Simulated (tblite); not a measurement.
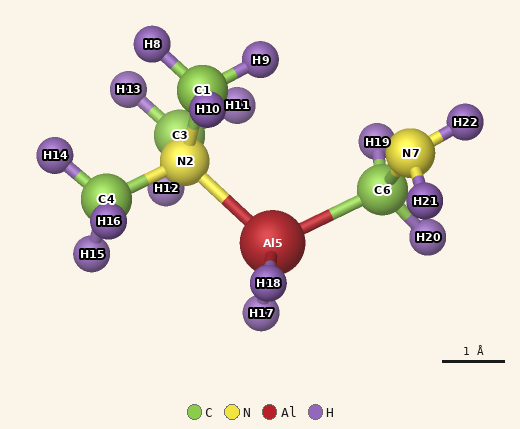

Fig. 1: The structure as given in the input (ball-and-stick view, seen at a tilt; atoms are numbered from 1 in the order of the input). Sticks mark near contacts. Bond lengths as drawn: Al–C 2.00 Å, Al–H 1.59 Å, Al–N 1.96 Å, C–H 1.10 to 1.13 Å, C–N 1.46 to 1.47 Å and H–N 1.04 to 1.05 Å.

# Run report: C$_{4}$H$_{15}$AlN$_{2}$, geometry relaxation (part 1 of 2)

System: C$_{4}$H$_{15}$AlN$_{2}$, SMILES C[N+](C)(C)[AlH2-][CH2]N.
Method: GFN2-xTB geometry optimisation, gas phase (tblite 0.8.0).

It belongs to a series of runs on one base structure; here: H on Al replaced by CH2NH2.

## Input file
```
{"job": {"kind": "relax", "xc": "GFN2-xTB", "basis": "xTB"}, "charge": 0, "multiplicity": 1}
C     -0.958500     1.248500    -0.147700
N     -0.960100    -0.198500     0.099200
C     -1.053100    -0.935100    -1.167900
C     -2.099500    -0.551200     0.964800
Al     0.700500    -0.703300     1.016000
C      2.283500     0.022600     0.027300
N      2.539700     1.404900     0.426900
H     -1.910900     1.567200    -0.632200
H     -0.124800     1.543900    -0.816200
H     -0.872600     1.823400     0.806800
H     -0.219100    -0.680600    -1.849600
H     -1.058700    -2.035500    -1.004700
H     -2.012500    -0.671000    -1.689400
H     -3.060200    -0.292700     0.485300
H     -2.118800    -1.643000     1.186800
H     -2.050100    -0.018500     1.958400
H      0.809200    -2.289700     1.079200
H      0.690300    -0.122200     2.494300
H      2.077500    -0.013900    -1.053500
H      3.180500    -0.608300     0.256500
H      2.891100     1.401900     1.418800
H      3.316500     1.770600    -0.162200
```

The first line tells a small driver script what to run in tblite; the rest is the geometry in Å.

Command:
```bash
OMP_NUM_THREADS=1 python <driver script> task.json out
```

## What the program printed
```
step      E/eV     max force
  0    -628.54140    2.122
  1    -628.72734    1.519
  2    -628.84621    0.696
  3    -628.90222    0.489
  4    -628.94512    0.465
  5    -628.96371    0.359
  6    -628.98175    0.318
  7    -628.99506    0.243
  8    -629.00545    0.222
  9    -629.01267    0.266
 10    -629.01945    0.269
 11    -629.02762    0.294
 12    -629.03742    0.291
 13    -629.04648    0.228
 14    -629.05308    0.195
 15    -629.05747    0.185
 16    -629.06022    0.159
 17    -629.06204    0.130
 18    -629.06365    0.129
 19    -629.06578    0.169
 20    -629.06887    0.237
 21    -629.07236    0.198
 22    -629.07512    0.106
 23    -629.07704    0.105
 24    -629.07876    0.144
 25    -629.08066    0.151
 26    -629.08258    0.101
 27    -629.08441    0.097
 28    -629.08641    0.138
 29    -629.08880    0.193
 30    -629.09127    0.155
 31    -629.09323    0.096
 32    -629.09472    0.108
 33    -629.09632    0.128
 34    -629.09846    0.141
 35    -629.10080    0.121
 36    -629.10270    0.095
 37    -629.10391    0.099
 38    -629.10474    0.098
 39    -629.10540    0.076
 40    -629.10594    0.080
 41    -629.10641    0.072
 42    -629.10685    0.088
 43    -629.10730    0.052
 44    -629.10773    0.051
 45    -629.10814    0.060
 46    -629.10863    0.084
 47    -629.10909    0.066
 48    -629.10946    0.047
 49    -629.10980    0.048
 50    -629.11023    0.069
 51    -629.11083    0.084
 52    -629.11157    0.072
 53    -629.11238    0.071
 54    -629.11320    0.076
 55    -629.11406    0.077
 56    -629.11525    0.099
 57    -629.11731    0.134
 58    -629.12055    0.211
 59    -629.12412    0.252
 60    -629.12265    0.637
 61    -629.13371    0.143
 62    -629.13680    0.155
 63    -629.13922    0.227
 64    -629.14194    0.214
 65    -629.14546    0.167
 66    -629.14980    0.275
 67    -629.15264    0.155
 68    -629.15467    0.154
 69    -629.15704    0.096
 70    -629.15903    0.092
 71    -629.16014    0.063
 72    -629.16080    0.057
 73    -629.16135    0.070
 74    -629.16182    0.061
 75    -629.16230    0.074
 76    -629.16288    0.071
 77    -629.16391    0.059
 78    -629.16500    0.060
 79    -629.16626    0.072
 80    -629.16725    0.073
 81    -629.16805    0.072
 82    -629.16889    0.063
 83    -629.17006    0.088
 84    -629.17128    0.102
 85    -629.17214    0.074
 86    -629.17271    0.051
 87    -629.17328    0.063
 88    -629.17393    0.074
 89    -629.17462    0.085
 90    -629.17526    0.065
 91    -629.17589    0.060
 92    -629.17652    0.071
 93    -629.17709    0.091
 94    -629.17759    0.088
 95    -629.17797    0.051
 96    -629.17823    0.039
 97    -629.17845    0.035
 98    -629.17864    0.049
 99    -629.17880    0.042
100    -629.17891    0.021
101    -629.17898    0.016
102    -629.17902    0.016
103    -629.17907    0.020
104    -629.17915    0.026
105    -629.17927    0.034
106    -629.17946    0.040
107    -629.17973    0.053
108    -629.18001    0.060
109    -629.18026    0.046
110    -629.18045    0.031
111    -629.18059    0.030
112    -629.18071    0.022
113    -629.18081    0.024
114    -629.18090    0.022
115    -629.18100    0.031
116    -629.18114    0.031
117    -629.18130    0.026
118    -629.18147    0.039
119    -629.18164    0.044
120    -629.18184    0.033
121    -629.18204    0.026
122    -629.18221    0.020
123    -629.18230    0.030
124    -629.18238    0.023
125    -629.18246    0.021
126    -629.18258    0.021
127    -629.18264    0.025
128    -629.18272    0.024
129    -629.18281    0.023
130    -629.18298    0.034
131    -629.18322    0.042
132    -629.18347    0.036
133    -629.18367    0.030
134    -629.18382    0.022
135    -629.18397    0.022
136    -629.18411    0.023
137    -629.18422    0.025
138    -629.18430    0.022
139    -629.18436    0.029
140    -629.18445    0.020
141    -629.18457    0.022
142    -629.18468    0.022
143    -629.18480    0.026
144    -629.18491    0.026
145    -629.18501    0.022
146    -629.18508    0.020
147    -629.18515    0.025
148    -629.18522    0.021
149    -629.18527    0.016
150    -629.18531    0.018
151    -629.18536    0.018
152    -629.18545    0.025
153    -629.18558    0.025
154    -629.18569    0.024
155    -629.18577    0.019
156    -629.18584    0.017
157    -629.18591    0.020
158    -629.18598    0.015
159    -629.18604    0.014
160    -629.18607    0.012
161    -629.18611    0.018
162    -629.18617    0.021
163    -629.18626    0.016
164    -629.18633    0.014
165    -629.18637    0.014
166    -629.18641    0.016
167    -629.18644    0.015
168    -629.18649    0.015
169    -629.18652    0.011
170    -629.18653    0.007
```

## Trajectory as extended XYZ (Å, eV, eV/Å), 10 of the 171 frames kept, from step=0 to step=170
```
22
Properties=species:S:1:pos:R:3:forces:R:3 step=0 energy=-628.54140
C    -0.9585    1.2485   -0.1477   -0.3590   0.5340  -0.0790
N    -0.9601   -0.1985    0.0992   -0.7260   0.0750  -0.1010
C    -1.0531   -0.9351   -1.1679   -0.7000  -0.0110  -0.4600
C    -2.0995   -0.5512    0.9648   -0.1890  -0.0550   0.5570
Al    0.7005   -0.7033    1.0160    1.4690  -0.6080   1.4050
C     2.2835    0.0226    0.0273   -0.3760  -0.6710   0.2770
N     2.5397    1.4049    0.4269    1.0100   0.7240   0.4310
H    -1.9109    1.5672   -0.6322    0.4080  -0.2020   0.1910
H    -0.1248    1.5439   -0.8162   -0.3110  -0.3010   0.5240
H    -0.8726    1.8234    0.8068    0.1500  -0.6270  -0.6190
H    -0.2191   -0.6806   -1.8496   -0.3140  -0.1030   0.5320
H    -1.0587   -2.0355   -1.0047    0.1750   0.7250   0.1120
H    -2.0125   -0.6710   -1.6894    0.6090  -0.1730   0.2820
H    -3.0602   -0.2927    0.4853    0.2600  -0.0080   0.0910
H    -2.1188   -1.6430    1.1868    0.2710   0.6940  -0.2200
H    -2.0501   -0.0185    1.9584    0.2050  -0.4350  -1.0390
H     0.8092   -2.2897    1.0792   -0.4820   0.1160  -0.2690
H     0.6903   -0.1222    2.4943   -0.4880   0.1430  -0.2380
H     2.0775   -0.0139   -1.0535    0.6440   0.1410  -0.1930
H     3.1805   -0.6083    0.2565   -0.3090   0.0440  -0.5500
H     2.8911    1.4019    1.4188   -0.5080   0.0320  -1.2570
H     3.3165    1.7706   -0.1622   -0.4390  -0.0360   0.6220
22
Properties=species:S:1:pos:R:3:forces:R:3 step=19 energy=-629.06578
C    -0.9486    1.2336   -0.1243    0.0150  -0.0350   0.0080
N    -0.9668   -0.2017    0.1094    0.1530  -0.0330   0.0650
C    -1.0595   -0.9256   -1.1476    0.0080   0.0300   0.0370
C    -2.0813   -0.5588    0.9723    0.0390   0.0130  -0.0340
Al    0.7882   -0.7340    1.0829   -0.1070  -0.0390   0.0410
C     2.3227   -0.0032   -0.0319   -0.0540  -0.0580   0.0100
N     2.5342    1.4046    0.3765   -0.0150  -0.0500  -0.0270
H    -1.8738    1.5650   -0.6054   -0.0140   0.0710  -0.0080
H    -0.0935    1.4867   -0.7481    0.0080  -0.0050  -0.0030
H    -0.8226    1.7474    0.8280   -0.0080  -0.0220   0.0140
H    -0.2098   -0.6648   -1.7770   -0.0160   0.0140   0.0030
H    -1.0150   -1.9959   -0.9464   -0.0070   0.0210   0.0070
H    -1.9904   -0.6872   -1.6708   -0.0210  -0.0310  -0.0650
H    -3.0374   -0.3047    0.5067   -0.0770  -0.0140   0.0110
H    -2.0456   -1.6275    1.1784    0.0210  -0.0080  -0.0180
H    -1.9864   -0.0314    1.9196    0.0220   0.0160  -0.0040
H     0.5340   -2.2841    1.0582    0.0300   0.0010  -0.0200
H     0.4528   -0.0370    2.4509    0.0780   0.0840  -0.0390
H     2.1707    0.0138   -1.1248    0.0160   0.0000   0.0080
H     3.2497   -0.6058    0.0974   -0.0100   0.0270  -0.0050
H     2.7105    1.4415    1.3771   -0.0610  -0.0150  -0.0190
H     3.3574    1.7885   -0.0838    0.0020   0.0360   0.0390
22
Properties=species:S:1:pos:R:3:forces:R:3 step=38 energy=-629.10474
C    -0.9104    1.2461   -0.1020    0.0020  -0.0050   0.0030
N    -0.9459   -0.1930    0.1009    0.0880  -0.0210   0.0380
C    -1.0413   -0.9057   -1.1616    0.0030   0.0080   0.0060
C    -2.0466   -0.5660    0.9735    0.0130   0.0160  -0.0090
Al    0.7895   -0.7148    1.0710    0.0280  -0.0440  -0.0110
C     2.3075   -0.0763   -0.1069    0.0110  -0.0100   0.0010
N     2.3914    1.3328    0.3403   -0.0070  -0.0030   0.0180
H    -1.8245    1.6155   -0.5765   -0.0230   0.0040  -0.0080
H    -0.0434    1.5002   -0.7094   -0.0090  -0.0150  -0.0220
H    -0.7762    1.7291    0.8656   -0.0280   0.0040   0.0070
H    -0.2048   -0.6260   -1.7993    0.0030   0.0370   0.0090
H    -0.9709   -1.9762   -0.9684   -0.0080   0.0040   0.0200
H    -1.9813   -0.6899   -1.6792   -0.0220   0.0060  -0.0090
H    -3.0160   -0.3283    0.5259   -0.0390   0.0030   0.0020
H    -1.9896   -1.6346    1.1797    0.0020   0.0080  -0.0350
H    -1.9444   -0.0394    1.9213    0.0110   0.0160  -0.0040
H     0.4959   -2.2513    1.1670   -0.0020  -0.0040   0.0190
H     0.5772    0.1361    2.3815   -0.0040  -0.0050  -0.0300
H     2.2227   -0.0503   -1.2034   -0.0290  -0.0090  -0.0100
H     3.2583   -0.6202    0.0726    0.0310   0.0260   0.0290
H     2.3830    1.3568    1.3580   -0.0060  -0.0080   0.0210
H     3.2595    1.7746    0.0463   -0.0160  -0.0100  -0.0330
22
Properties=species:S:1:pos:R:3:forces:R:3 step=57 energy=-629.11731
C    -0.9185    1.2715   -0.1104   -0.0220  -0.0310   0.0140
N    -0.9096   -0.1682    0.1066    0.0180  -0.0100  -0.0260
C    -1.0139   -0.8713   -1.1615   -0.0080  -0.0110  -0.0170
C    -2.0142   -0.5477    0.9766    0.0270   0.0260  -0.0440
Al    0.8276   -0.7585    1.0912   -0.0760  -0.0150  -0.0770
C     2.3651   -0.1682   -0.0795   -0.0150   0.0070  -0.0140
N     2.2790    1.2426    0.3598   -0.0920   0.0900  -0.0390
H    -1.8481    1.5958   -0.5909   -0.0010   0.0110  -0.0140
H    -0.0646    1.5499   -0.7264   -0.0250  -0.0340   0.0460
H    -0.8160    1.7735    0.8504    0.0350  -0.0140   0.0020
H    -0.2033   -0.5615   -1.8185    0.0220   0.0110   0.0330
H    -0.9201   -1.9428   -0.9874    0.0310  -0.0050   0.0440
H    -1.9697   -0.6715   -1.6571   -0.0320   0.0120  -0.0020
H    -2.9796   -0.2661    0.5417    0.0040  -0.0210   0.0230
H    -1.9896   -1.6253    1.1423    0.0330   0.0580  -0.0190
H    -1.8933   -0.0532    1.9404    0.0160  -0.0230  -0.0310
H     0.4770   -2.2876    1.2151   -0.0020   0.0790   0.0000
H     0.5972    0.1409    2.3544    0.0010   0.0040   0.0750
H     2.2331   -0.1606   -1.1718    0.0300  -0.0200   0.0010
H     3.3749   -0.5910    0.0787    0.0140   0.0080   0.0120
H     2.3576    1.2931    1.3717    0.0780  -0.0540   0.0290
H     3.0186    1.8257   -0.0282   -0.0330  -0.0700   0.0030
```

Run time: the GFN2-xTB geometry optimisation behind this (22 atoms in its input) took 2.3 s of wall time on one thread of Arm Neoverse N1, with a peak memory of 0.18 GiB. The host was shared with other jobs.
